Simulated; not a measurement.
Input

```
crystal:
  periodic: [false, false, false]
  atoms:
    - {symbol: Os, position_ang: [-0.353101, 0.136168, -0.056811]}
    - {symbol: C, position_ang: [0.766512, 0.954256, 1.714189]}
    - {symbol: C, position_ang: [1.076032, -0.453364, 1.514408]}
    - {symbol: C, position_ang: [-0.133466, -1.233852, 1.720365]}
    - {symbol: C, position_ang: [-1.189598, -0.312704, 1.963285]}
    - {symbol: C, position_ang: [-0.632071, 1.046990, 1.959048]}
    - {symbol: H, position_ang: [1.477076, 1.791804, 1.661462]}
    - {symbol: H, position_ang: [2.075915, -0.865455, 1.312449]}
    - {symbol: H, position_ang: [-0.219639, -2.328942, 1.671466]}
    - {symbol: H, position_ang: [-2.246329, -0.578246, 2.122038]}
    - {symbol: H, position_ang: [-1.194500, 1.979237, 2.121527]}
    - {symbol: C, position_ang: [-0.976741, 0.381424, -2.045883]}
    - {symbol: Cl, position_ang: [-2.496259, 0.959361, -1.472166]}
    - {symbol: C, position_ang: [-0.665238, -1.038045, -1.939992]}
    - {symbol: C, position_ang: [0.731135, -1.055049, -1.649801]}
    - {symbol: C, position_ang: [1.253083, 0.314232, -1.643299]}
    - {symbol: C, position_ang: [0.200306, 1.232975, -1.929270]}
    - {symbol: H, position_ang: [-1.356561, -1.884521, -2.054650]}
    - {symbol: H, position_ang: [1.332364, -1.959687, -1.472481]}
    - {symbol: H, position_ang: [2.303380, 0.587654, -1.460486]}
    - {symbol: H, position_ang: [0.247698, 2.325744, -2.035395]}
basis:
  gaussian: {orbitals: def2-TZVP, fitting: {mean_field: def2-universal-jkfit}, initial_orbitals: start.molden}
total_charge: 2
hamiltonian: {xc: pbe0, dispersion: d4}
scf: {omitted_lower_state_checks: [starts]}
output: {orbitals: {seedname: orbitals}}
```

Launched as:

```sh
dft run in.yaml --threads 2 --pin off --events-out ev --progress --plain --max-ram 32768MiB --backend cuda --devices 0, --max-vram 18GiB
```

Geometry: PBE-D4/def2-SVP; core potentials replace the inner electrons of Os.

The calculation used an electronic-structure code, RKS PBE0-D4/def2-TZVP.

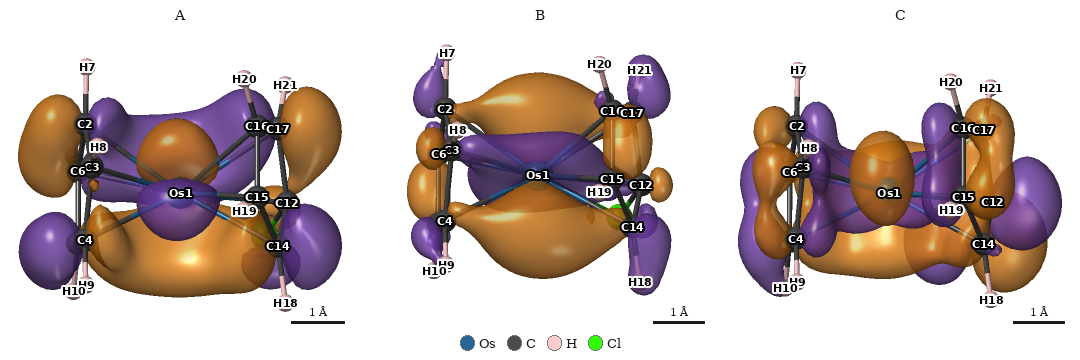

C10H9ClOs (charge +2). Three frontier orbitals at ±0.08 Å⁻³ᐟ² (orange and purple are the two phases), in no order.

### Order the three orbitals by energy and name them.

B is the HOMO−1 (−16.22 eV). Its weight (Hirshfeld) is mainly on Os1 (70 %). A is the HOMO (−15.82 eV). By Hirshfeld shares it lies mainly on Os1 (50 %), C14 (5 %), C17 (5 %), C6 (5 %) and C5 (5 %). C is the LUMO (−12.37 eV). It lies mainly on Os1 (40 %), Cl13 (20 %) and C12 (10 %).

### What is the HOMO–LUMO gap?

3.45 eV between the orbital energies.

Cost: the PBE0-D4/def2-TZVP single point behind this (21 atoms in its input) needed 8 s on one NVIDIA H100 GPU, with 2 threads of AMD EPYC 7R13. The host and GPU were shared, so the time is rough. The program was a development build.
